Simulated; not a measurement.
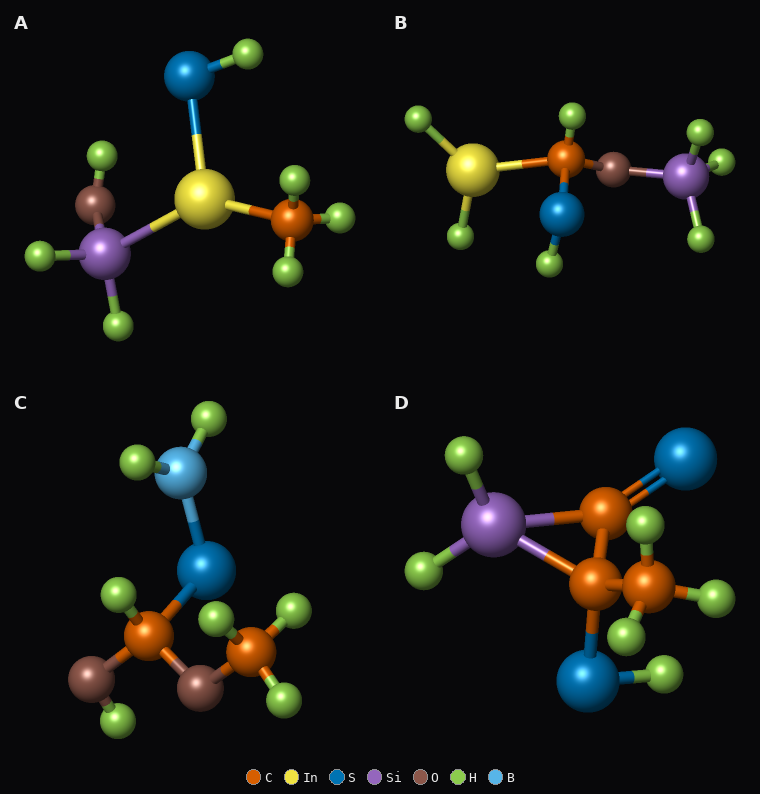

The picture comes from a calculation with the program.

```xyz
12
charge 0, multiplicity 1
Si   -1.2508    0.4514    1.7838
O    -0.9240    0.2238    0.1736
C     0.1258   -0.5620   -0.2985
S     1.7743   -0.1189    0.3815
In    0.6536   -0.4154   -2.4064
H    -2.6766    0.8504    1.8396
H    -1.0298   -0.8176    2.5298
H    -0.4133    1.5224    2.3793
H     0.0218   -1.6049    0.0238
H     1.8520    1.1149   -0.1537
H     0.8010    1.1997   -2.9856
H     1.0659   -1.8436   -3.2671
```

Question: Which panel shows the molecule in this file?

Answer: B. The file holds CH7InOSSi, `[SiH3]O[C@H](S)[InH2]`.

Cost: 4 timed runs behind this needed 11 to 97 s of wall time each, on 2 threads of AMD EPYC 7R13, plus one NVIDIA H100 GPU for 3 of the runs. Shared hosts and GPUs; development build.
